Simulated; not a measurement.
## Geometry relaxation of Ge (part 1 of 2)

Ge (2 atoms in the cell), computed with DFT, r2SCAN, plane waves, PAW, no spin polarisation.

The structure is a generated one, with these elements put on the sites of a known structure type; it need not be a known phase.

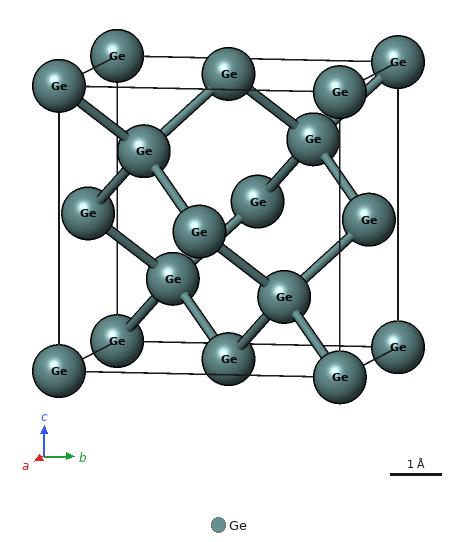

Figure 1. The structure as given in the input (ball-and-stick view of the cell 4 times as large as that of the calculation, set on its symmetry axes, seen slightly off an axis). Near neighbours in the crystal (not all of them lie inside the picture): Ge has 4 Ge at 2.45 Å.

**Input**
```yaml
crystal:
  lattice:
    - [0.0, 2.827352, 2.827352]
    - [2.827352, 0.0, 2.827352]
    - [2.827352, 2.827352, 0.0]
  atoms:
    - { symbol: Ge, position: [0.0, 0.0, 0.0] }
    - { symbol: Ge, position: [0.25, 0.25, 0.25] }
  symmetry: { tolerance: 0.0003 }
kpoints:
  mp_grid: { grid: [6, 6, 6], shift: [0, 0, 0] }
magnetization:
  spin_polarized: false
scf:
  occupations: { method: tetrahedron }
hamiltonian:
  pseudopotentials: { kind: paw }
  xc: r2scan
basis:
  ecutwfc: 500
output:
  forces: true
  stress: true
  eigenvalues: true
  write_density: true
  write_potential: true
  elf: true
  volumetric_format: npy
relax:
  max_steps: 40
  cell: {}
```

Command:
```bash
dft run input.yaml --threads 1 --pin off --max-ram 2560MiB --backend cpu --events-out ev --progress --plain --runs-dir out
```

**What the program printed**
```
Warning: relax: with tetrahedron occupations the Hellmann–Feynman forces and the energy need not agree along the walk (scf.occupations.method in the input reference, under Limitations); prefer a smearing scheme for the relaxation and re-run the relaxed geometry with tetrahedron occupations for the final energies/DOS
Warning: output.forces, output.stress, relax.cell or npt_langevin: where a Kohn–Sham band that disperses or a degenerate level is filled in part under the method tetrahedron, the forces or the stress that this run publishes need not agree with its energy (scf.occupations.method in the input reference, under Limitations); prefer a smearing scheme for the forces or the stress
Engine: dft, aarch64-unknown-linux-gnu
Pseudopotentials: kind: paw
Pseudopotential: Ge, paw, valence charge 14, recommended cutoff 500 eV (meta_gga), Ge.paw
Functional definition: r2SCAN
  parameter k0 = 0.174
  parameter k1 = 0.065
  parameter a1 = 4.9479
  exchange = r2scan_x(k0 = k0, k1 = k1, a1 = a1)
  correlation = r2scan_c
Crystal: 2 atoms, lattice volume = 45.203 Å³
Basis set: ecut = 500 eV, 1139 PW (Γ), exchange–correlation on 120×120×120 points (64 copies of the dense FFT grid, shifted against one another)
Bands: 18, of which v1, the nominal top of the filled ones, is band 14 counted from 1 (13 counted from 0)
Symmetry: 48 space group operations
Space group: Fd-3m (ITA 227), of the structure as read, at distance tolerance 1.1e-3 Å
k-points: 16 of 216
Non-local potential: Ge, projectors of the file, l = 0: 2, l = 1: 2, l = 2: 3, l = 3: 1
PAW form: soft (Blöchl's): semilocal exchange-correlation on the pseudo side does not see the compensation charge
PAW frozen core: Ge, regenerated for the run's functional (the file was generated under x = pbe(κ = 0.804, μ = 0.2195149727645171), c = pbe(β = 0.06672455060314922))
PAW one-centre angular grid: Ge, 590 points (default); XC on 160 Gauss nodes
Initial density: superposition of atomic densities (neutral atoms: chi_scale 0, normalization atom), corrected by the library's trained network
Initial wavefunctions: pseudopotential atomic-orbital guess
Functional: x = r2scan, c = r2scan; τ floored in thin density (d = 2e-4 eV/Å³)
SCF iter   1: F=—  HF=-8605.763143 eV  |F-HF|=—  |Δ(HF+E_count)|=         —  Δρ=6.79e-3  dr2=6.51e-3  dr2_τ=4.75e-3  ethr=1.77e-3  ⟨swp⟩=6.1  Hψ=1326  notcnv=0
preconditioner: auto → none  [insulator: Δε(μ)=0.407 eV  Ē_g=24.443 eV  n_scr=14 (ndim 8)  ℏωp=29.2 eV  f_vac=0.074  ε∞_Penn≈2.4]
SCF iter   2: F=—  HF=-8605.773803 eV  |F-HF|=—  |Δ(HF+E_count)|=   1.07e-2  Δρ=1.63e-3  dr2=5.51e-4  dr2_τ=2.37e-5  ethr=2.33e-5  ⟨swp⟩=3.0  Hψ=749  notcnv=0
SCF iter   3: F=—  HF=-8605.773827 eV  |F-HF|=—  |Δ(HF+E_count)|=   2.38e-5  Δρ=1.15e-3  dr2=1.80e-4  dr2_τ=2.29e-6  ethr=1.97e-6  ⟨swp⟩=2.0  Hψ=576  notcnv=0
SCF iter   4: F=—  HF=-8605.773895 eV  |F-HF|=—  |Δ(HF+E_count)|=   6.83e-5  Δρ=7.16e-5  dr2=1.47e-6  dr2_τ=2.57e-8  ethr=6.42e-7  ⟨swp⟩=3.0  Hψ=544  notcnv=0
SCF iter   5: F=—  HF=-8605.773895 eV  |F-HF|=—  |Δ(HF+E_count)|=   4.44e-8  Δρ=1.69e-5  dr2=7.98e-8  dr2_τ=4.75e-10  ethr=5.25e-9  ⟨swp⟩=2.0  Hψ=576  notcnv=0
SCF iter   6: F=—  HF=-8605.773895 eV  |F-HF|=—  |Δ(HF+E_count)|=  7.91e-10  Δρ=2.45e-6  dr2=1.80e-9  dr2_τ=3.41e-11  ethr=2.85e-10  ⟨swp⟩=2.2  Hψ=584  notcnv=0
SCF iter   7: F=—  HF=-8605.773895 eV  |F-HF|=—  |Δ(HF+E_count)|=  2.02e-10  Δρ=3.93e-7  dr2=4.79e-11  dr2_τ=2.03e-13  ethr=6.44e-12  ⟨swp⟩=2.1  Hψ=579  notcnv=0
SCF iter   8: F=-8605.773895 eV  HF=-8605.773895 eV  |F-HF|=1.82e-12  |Δ(HF+E_count)|=  2.00e-11  Δρ=2.15e-8  dr2=1.45e-13  dr2_τ=1.97e-15  ethr=1.00e-12  ⟨swp⟩=5.0  Hψ=1224  notcnv=0
SCF 1 converged in 8 iterations: F = -8605.773895 eV  dr2 = 1.45e-13
  greatest PAW one-centre occupation: 0.998 electrons in one spin orbital (limit 2), on the Ge atom at site 1 (counted from 0), in its partial waves of l = 2
relax step   1: F+E_penalty+E_count = -8605.77389548 eV  Δ(F+E_penalty+E_count) = +0.000e0 eV  max|allowed force component| = 4.626e-18 eV/Å  Δτ_max = 0.0000 Å  P = +0.668 GPa  Ω = 45.203 Å³  (8 SCF iters, accepted)
Crystal: 2 atoms, lattice volume = 45.559 Å³
Initial density: handed on by an earlier stage of this run
Initial wavefunctions: those handed on with the density
iter 1 solved again at ethr=2.53e-7 eV; its pass at ethr=3.10e-3 eV (dr2=7.09e-5 eV) is discarded
SCF iter   1: F=—  HF=-8605.774105 eV  |F-HF|=—  |Δ(HF+E_count)|=         —  Δρ=2.87e-4  dr2=5.76e-5  dr2_τ=1.25e-4  ethr=2.53e-7  ⟨swp⟩=3.0  Hψ=1702  notcnv=0
preconditioner: auto → none  [insulator: Δε(μ)=0.395 eV  Ē_g=24.252 eV  n_scr=14 (ndim 8)  ℏωp=29.1 eV  f_vac=0.081  ε∞_Penn≈2.4]
SCF iter   2: F=—  HF=-8605.774608 eV  |F-HF|=—  |Δ(HF+E_count)|=   5.03e-4  Δρ=1.91e-4  dr2=1.70e-5  dr2_τ=1.03e-7  ethr=2.06e-7  ⟨swp⟩=4.0  Hψ=639  notcnv=0
SCF iter   3: F=—  HF=-8605.774615 eV  |F-HF|=—  |Δ(HF+E_count)|=   6.91e-6  Δρ=6.43e-5  dr2=9.66e-7  dr2_τ=4.74e-8  ethr=6.06e-8  ⟨swp⟩=2.3  Hψ=584  notcnv=0
SCF iter   4: F=—  HF=-8605.774614 eV  |F-HF|=—  |Δ(HF+E_count)|=   5.38e-7  Δρ=1.45e-5  dr2=9.67e-8  dr2_τ=1.89e-9  ethr=3.45e-9  ⟨swp⟩=2.2  Hψ=582  notcnv=0
SCF iter   5: F=—  HF=-8605.774614 eV  |F-HF|=—  |Δ(HF+E_count)|=   2.81e-9  Δρ=3.57e-6  dr2=3.24e-9  dr2_τ=7.11e-11  ethr=3.45e-10  ⟨swp⟩=2.5  Hψ=421  notcnv=0
SCF iter   6: F=-8605.774614 eV  HF=-8605.774614 eV  |F-HF|=1.82e-12  |Δ(HF+E_count)|=   4.27e-9  Δρ=1.70e-7  dr2=7.13e-12  dr2_τ=3.73e-13  ethr=1.00e-12  ⟨swp⟩=4.1  Hψ=1447  notcnv=0
SCF 2 converged in 6 iterations: F = -8605.774614 eV  dr2 = 7.13e-12
relax step   2: F+E_penalty+E_count = -8605.77461435 eV  Δ(F+E_penalty+E_count) = -7.189e-4 eV  max|allowed force component| = 1.203e-16 eV/Å  Δτ_max = 0.0000 Å  P = +0.085 GPa  Ω = 45.559 Å³  energy of the carried Pulay correction = -1.130e-4 eV  (6 SCF iters, accepted)
Crystal: 2 atoms, lattice volume = 45.611 Å³
iter 1 solved again at ethr=5.79e-9 eV; its pass at ethr=3.10e-3 eV (dr2=1.62e-6 eV) is discarded
SCF iter   1: F=—  HF=-8605.774601 eV  |F-HF|=—  |Δ(HF+E_count)|=         —  Δρ=4.16e-5  dr2=1.21e-6  dr2_τ=2.62e-6  ethr=5.79e-9  ⟨swp⟩=2.9  Hψ=1689  notcnv=0
preconditioner: auto → none  [insulator: Δε(μ)=0.375 eV  Ē_g=24.250 eV  n_scr=14 (ndim 8)  ℏωp=29.1 eV  f_vac=0.077  ε∞_Penn≈2.4]
SCF iter   2: F=—  HF=-8605.774612 eV  |F-HF|=—  |Δ(HF+E_count)|=   1.05e-5  Δρ=2.77e-5  dr2=3.56e-7  dr2_τ=2.19e-9  ethr=4.33e-9  ⟨swp⟩=4.0  Hψ=639  notcnv=0
SCF iter   3: F=—  HF=-8605.774612 eV  |F-HF|=—  |Δ(HF+E_count)|=   1.33e-7  Δρ=9.46e-6  dr2=2.11e-8  dr2_τ=9.97e-10  ethr=1.27e-9  ⟨swp⟩=2.3  Hψ=584  notcnv=0
SCF iter   4: F=—  HF=-8605.774612 eV  |F-HF|=—  |Δ(HF+E_count)|=   3.58e-8  Δρ=2.07e-6  dr2=1.97e-9  dr2_τ=3.96e-11  ethr=7.52e-11  ⟨swp⟩=2.2  Hψ=582  notcnv=0
SCF iter   5: F=—  HF=-8605.774612 eV  |F-HF|=—  |Δ(HF+E_count)|=  7.28e-11  Δρ=5.08e-7  dr2=6.59e-11  dr2_τ=1.43e-12  ethr=7.05e-12  ⟨swp⟩=2.6  Hψ=423  notcnv=0
SCF iter   6: F=-8605.774612 eV  HF=-8605.774612 eV  |F-HF|=3.64e-12  |Δ(HF+E_count)|=  8.00e-11  Δρ=2.23e-8  dr2=1.37e-13  dr2_τ=7.12e-15  ethr=1.00e-12  ⟨swp⟩=5.0  Hψ=1088  notcnv=0
SCF 3 converged in 6 iterations: F = -8605.774612 eV  dr2 = 1.37e-13
relax step   3: F+E_penalty+E_count = -8605.77461186 eV  Δ(F+E_penalty+E_count) = +2.486e-6 eV  max|allowed force component| = 4.742e-17 eV/Å  Δτ_max = 0.0000 Å  P = +0.001 GPa  Ω = 45.611 Å³  energy of the carried Pulay correction = -1.294e-4 eV  (6 SCF iters, accepted)
Initial wavefunctions: pseudopotential atomic-orbital guess (no wavefunctions were taken with the density)
iter 1 solved again at ethr=1.80e-7 eV; its pass at ethr=3.10e-3 eV (dr2=5.04e-5 eV) is discarded
SCF iter   1: F=—  HF=-8605.774721 eV  |F-HF|=—  |Δ(HF+E_count)|=         —  Δρ=5.14e-5  dr2=2.30e-8  dr2_τ=2.07e-8  ethr=1.80e-7  ⟨swp⟩=3.0  Hψ=2089  notcnv=0
eigensolver tolerance schedule: the retry pair's looser diagonalisation over-reported the residual by 2195.89 of it (diagonalisation noise at 0.15 of the residual, at the tolerance the schedule requests for it); recorded, not acted on — ethr = c·dr2/N_el stays at c = 1.0e-1
preconditioner: auto → none  [insulator: Δε(μ)=0.374 eV  Ē_g=24.250 eV  n_scr=14 (ndim 8)  ℏωp=29.1 eV  f_vac=0.077  ε∞_Penn≈2.4]
SCF iter   2: F=—  HF=-8605.774731 eV  |F-HF|=—  |Δ(HF+E_count)|=   9.92e-6  Δρ=2.62e-5  dr2=1.01e-8  dr2_τ=6.87e-8  ethr=8.20e-11  ⟨swp⟩=3.1  Hψ=640  notcnv=0
SCF iter   3: F=—  HF=-8605.774732 eV  |F-HF|=—  |Δ(HF+E_count)|=   1.13e-6  Δρ=8.11e-6  dr2=6.82e-10  dr2_τ=6.79e-9  ethr=3.62e-11  ⟨swp⟩=2.9  Hψ=626  notcnv=0
SCF iter   4: F=—  HF=-8605.774732 eV  |F-HF|=—  |Δ(HF+E_count)|=   1.34e-7  Δρ=2.96e-7  dr2=2.20e-11  dr2_τ=8.34e-13  ethr=2.43e-12  ⟨swp⟩=3.1  Hψ=631  notcnv=0
SCF iter   5: F=-8605.774732 eV  HF=-8605.774732 eV  |F-HF|=1.82e-12  |Δ(HF+E_count)|=  3.75e-10  Δρ=9.57e-8  dr2=6.65e-13  dr2_τ=5.73e-13  ethr=1.00e-12  ⟨swp⟩=5.0  Hψ=1196  notcnv=0
SCF 4 converged in 5 iterations: F = -8605.774732 eV  dr2 = 6.65e-13
relax step   4: F+E_penalty+E_count = -8605.77473197 eV  Δ(F+E_penalty+E_count) = -1.201e-4 eV  max|allowed force component| = 5.551e-17 eV/Å  Δτ_max = 0.0000 Å  P = +0.003 GPa  Ω = 45.611 Å³  stress off target by 3.05e-3 GPa  SCF on the basis re-selected at this cell (its energy is not comparable with the rows above)  (5 SCF iters)
```

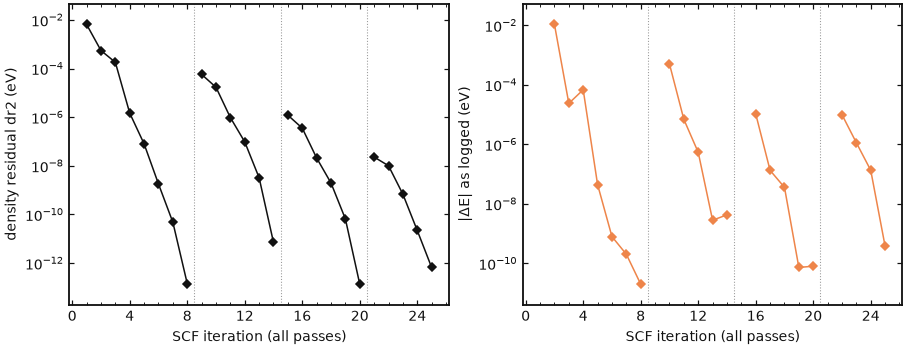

Figure 2. Convergence of the self-consistent field: density residual dr2 and size of the energy change against the SCF iteration. The dotted lines part the SCF passes of the relaxation: geometry steps, rejected trials and re-solves on a re-selected basis. The passes take 8, 6, 6 and 5 iterations.

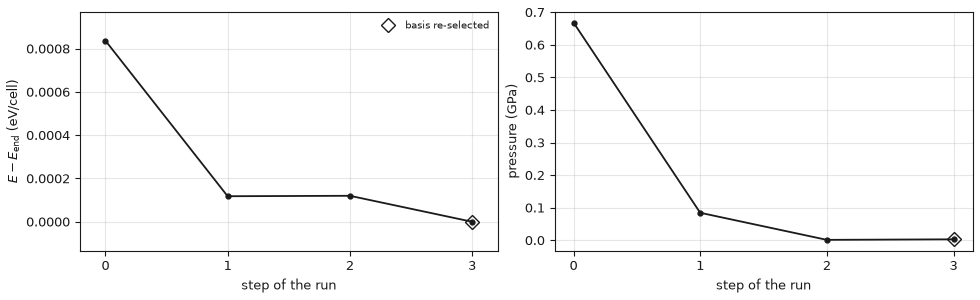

Figure 3. Progress of the relaxation, step by step (the first geometry is step 0 here and step 1 in the log). The energy falls by 0.7 meV per cell of the calculation in 2 geometry steps. All forces vanish by symmetry, so only the cell relaxes. The pressure goes from 0.67 to 0.00 GPa. No atom moves by more than 0.005 Å relative to the cell. A last SCF at the same geometry on a re-selected plane-wave basis shifts the energy by −0.1 meV per cell of the calculation.

Timing: the run behind this (2 atoms in its input) took 7.4 s (wall time) on one thread of Arm Neoverse V2, with a peak memory of 0.41 GiB. The host was shared with other jobs. The program was a development build.
